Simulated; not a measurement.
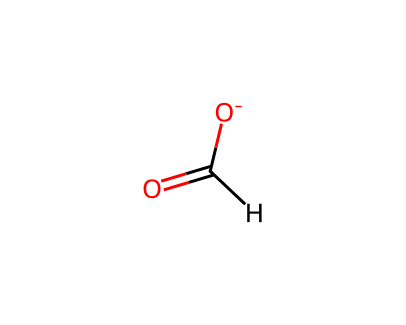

Figure made from data computed with an electronic-structure code.

Charge −1, singlet.

Q: Give its SMILES.

A: O=C[O-]

Q: What is the molecular formula?

A: CHO2, charge -1.

Q: An optimisation with PBE0-D4/def2-TZVPD gave a structure of which point group?

A: C2v.

Cost: the PBE0-D4/def2-TZVPD relaxation behind this (4 atoms in its input) took 2.9 s of wall time on 4 threads of Intel Xeon 6975P-C. The host was shared with other jobs. The program was a development build.
